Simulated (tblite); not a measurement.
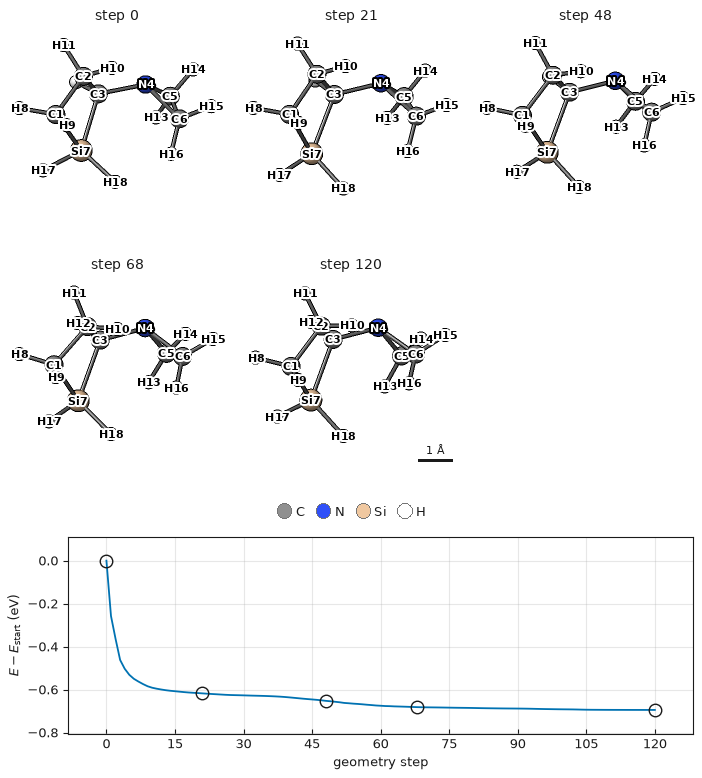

Frames of a relaxation of C5H11NSi, marked on the history of the run. A ball-and-stick model, seen at a tilt.

Level of theory: tblite 0.8.0, GFN2-xTB geometry optimisation, gas phase. 

> What happens along the run?

Over 120 geometry steps the energy falls by 0.695 eV. The atom that moves furthest after the best rigid fit is H16 (0.84 Å). By element the largest moves are H 0.84 Å, C 0.43 Å, N 0.27 Å, Si 0.26 Å. Among the contacts that change: C3–Si7 1.839 → 1.941 Å, C6–H15 1.131 → 1.082 Å, C1–C2 1.502 → 1.541 Å, C2–H11 1.119 → 1.089 Å. Among the angles between lasting bonds that change: C1–Si7–H17 106.0° → 118.8°, N4–C3–H12 115.3° → 105.7°, H8–C1–H9 115.1° → 107.2°. Among other motions, torsion angles change about C3–N4 by about 35°. From step 0 to 21: H18 moves most (0.26 Å), energy −0.618 eV. From step 21 to 48: H14 moves most (0.37 Å), energy −0.035 eV. From step 48 to 68: H atoms move most (0.29 Å), energy −0.029 eV. From step 68 to 120: H18 moves most (0.29 Å), energy −0.013 eV.

| step | E − E(0), eV |
| --- | --- |
| 0 | 0.0000 |
| 1 | -0.2577 |
| 2 | -0.3641 |
| 3 | -0.4623 |
| 4 | -0.5031 |
| 5 | -0.5311 |
| 6 | -0.5498 |
| 7 | -0.5627 |
| 8 | -0.5743 |
| 9 | -0.5844 |
| 10 | -0.5913 |
| 16 | -0.6098 |
| 22 | -0.6191 |
| 27 | -0.6252 |
| 33 | -0.6287 |
| 39 | -0.6344 |
| 45 | -0.6459 |
| 51 | -0.6590 |
| 56 | -0.6685 |
| 62 | -0.6772 |
| 68 | -0.6817 |
| 74 | -0.6837 |
| 79 | -0.6852 |
| 85 | -0.6873 |
| 91 | -0.6885 |
| 97 | -0.6910 |
| 103 | -0.6928 |
| 108 | -0.6942 |
| 114 | -0.6946 |
| 120 | -0.6948 |

Run time: the GFN2-xTB geometry optimisation behind this (18 atoms in its input) needed 1.3 s (wall time) on one thread of Arm Neoverse N1, with a peak memory of 0.18 GiB. The host was shared with other jobs.
